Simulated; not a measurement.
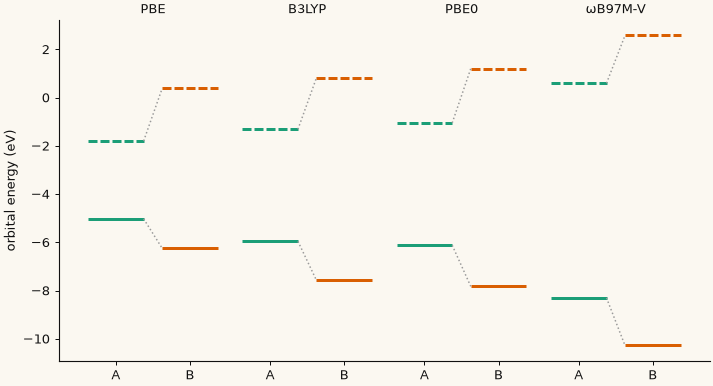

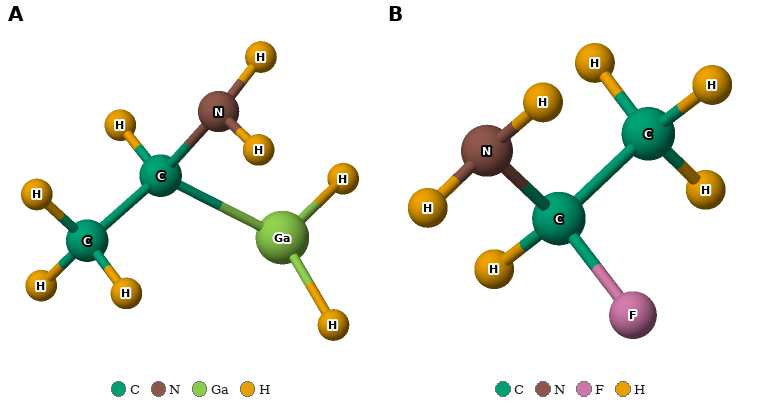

One change: A, C₂H₈GaN (SMILES C[C@@H](N)[GaH2]), becomes B, C₂H₆FN (SMILES C[C@H](N)F). GaH₂ on C is replaced by F. HOMO (solid) and LUMO (dashed) computed in def2-TZVPP at PBE0-D4/def2-TZVP geometries, both minima by their frequencies, gas phase. Empty levels above zero depend strongly on the basis.

> What does the change do to HOMO and LUMO?

PBE: the HOMO falls by 1.22 eV, the LUMO rises by 2.18 eV, and the separation goes from 3.23 to 6.63 eV. B3LYP: the HOMO falls by 1.62 eV, the LUMO rises by 2.13 eV, and the separation goes from 4.65 to 8.39 eV. PBE0: the HOMO falls by 1.70 eV, the LUMO rises by 2.25 eV, and the separation goes from 5.07 to 9.02 eV. ωB97M-V: the HOMO falls by 1.97 eV, the LUMO rises by 1.98 eV, and the separation goes from 8.90 to 12.85 eV.

> Do the functionals agree on the effect?

They agree on the direction for both levels; the HOMO shift lies between −1.97 and −1.22 eV and the LUMO shift between 1.98 and 2.25 eV, while the separations themselves differ by up to 6.2 eV between functionals.
